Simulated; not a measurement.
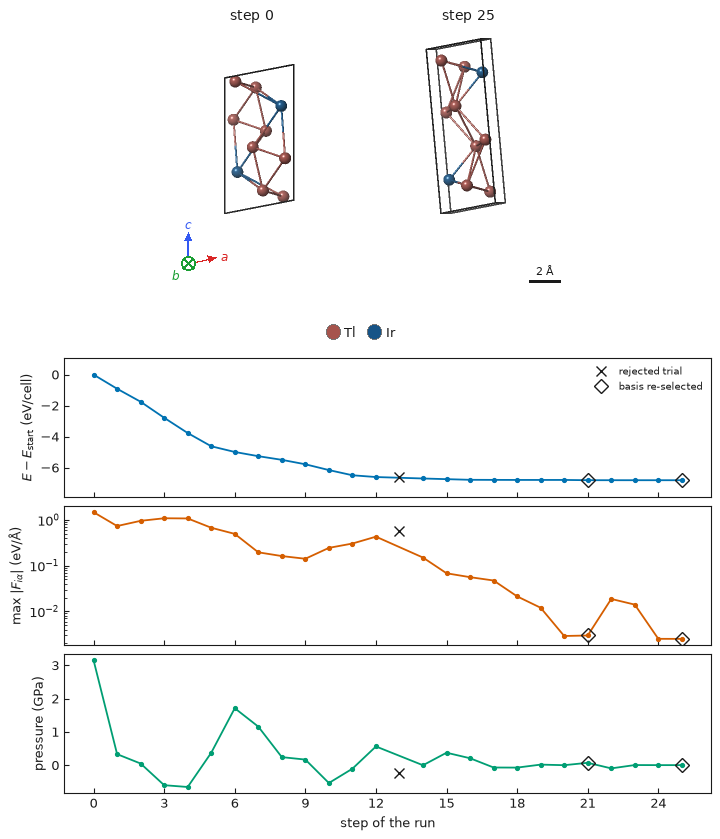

First and last geometry of a relaxation of solid Tl4Ir (a generated structure, set up in C2/m), with the history of the run. A ball-and-stick model of the cell of the calculation, seen along the b axis.

The start is a swapped structure.

All numbers below come from an electronic-structure code, DFT, PAW plane waves, r2SCAN.

The input:
```yaml
crystal:
  lattice:
    - [0.0, 5.00212547, 0.0]
    - [5.79951129, -2.50106273, 0.0]
    - [-1.54465743, 2.50106273, -8.72374084]
  atoms:
    - { symbol: Tl, position: [0.40451, 0.25814, 0.44912] }
    - { symbol: Tl, position: [0.59549, 0.74186, 0.55088] }
    - { symbol: Tl, position: [0.15147, 0.26137, 0.95843] }
    - { symbol: Tl, position: [0.84853, 0.73863, 0.04157] }
    - { symbol: Tl, position: [0.12513, 0.92911, 0.67885] }
    - { symbol: Tl, position: [0.87487, 0.07089, 0.32115] }
    - { symbol: Tl, position: [0.55169, 0.21847, 0.11509] }
    - { symbol: Tl, position: [0.44831, 0.78153, 0.88491] }
    - { symbol: Ir, position: [0.18161, 0.65051, 0.28729] }
    - { symbol: Ir, position: [0.81839, 0.34949, 0.71271] }
  symmetry: { tolerance: 0.0003 }
kpoints:
  mp_grid: { grid: [4, 4, 4], shift: [0, 0, 0] }
magnetization:
  spin_polarized: false
scf:
  occupations: { method: fermi_dirac, width: 0.0837 }
  lower_state_search: "off"
hamiltonian:
  pseudopotentials: { kind: paw }
  xc: r2scan
basis:
  ecutwfc: 500
  fft_grid_basis: typed
relax:
  max_steps: 80
  cell: { p_target: 0.0 }
output:
  forces: true
  stress: true
  eigenvalues: true
  bader: false
  populations: true
  elf: true
  write_potential: true
  volumetric_format: npy
  dos:
    e_range: [-12, 8]
    de: 0.05
    projected: { site_lists: { Ir: [Ir], Tl: [Tl] } }
  write_density: true
checkpoint:
  read: saved_state
```

Command:
```bash
dft run input.yaml --threads 2 --pin off --max-ram 2560MiB --backend cpu --events-out ev --progress --plain --runs-dir out
```

**What do the curves and the structures tell?**

It converged. The energy falls by 6.807 eV per cell of the calculation in 22 accepted moves (25 points after the start). The largest force component goes from 1.5 to 0.0025 eV/Å. Pressure: 3.15 GPa at the start and 0.00 GPa at the end. The line search rejected the trial step at point 13 of the run, counted from 0. The SCF was repeated twice at an unchanged geometry on a basis and grid sized afresh for the cell, which shifted the energy by 16.4 meV per cell of the calculation at most. The largest moves relative to the cell, 1.97 Å, are those of Tl1 and Tl2. Tl1 goes along [0 2 3]. By element the largest moves are Tl 1.97 Å, Ir 1.47 Å. The drawn cell changes as follows: a 5.002 → 3.956 Å (−20.9 %), b 6.316 → 6.523 Å (+3.3 %), c 9.206 → 11.069 Å (+20.2 %), α 105.2° → 103.2°, β 74.2° → 79.7°, γ 113.3° → 107.7°; the volume changes by +4.0 %. Some distances before and after: Tl1–Ir9 3.565 → 6.737 Å, Tl1–Tl7 2.928 → 5.290 Å, Tl5–Ir10 3.469 → 5.047 Å, Tl3–Tl4 3.242 → 4.597 Å. Near contacts open: Tl1–Tl7 (2.93 → 5.29 Å), Tl2–Tl8 (2.93 → 5.29 Å), Tl3–Tl5 (2.86 → 4.12 Å), Tl4–Tl6 (2.86 → 4.12 Å). Among the angles between lasting bonds that change: Tl3–Ir9–Tl6 63.6° → 130.9°, Tl1–Tl2–Tl5 114.6° → 61.7°, Tl4–Tl8–Tl4 119.7° → 69.3°. The space group stays C2/m (No. 12). The run took 33 min on 2 threads of Arm Neoverse N1, with other jobs on the host, peak memory 1.4 GiB.
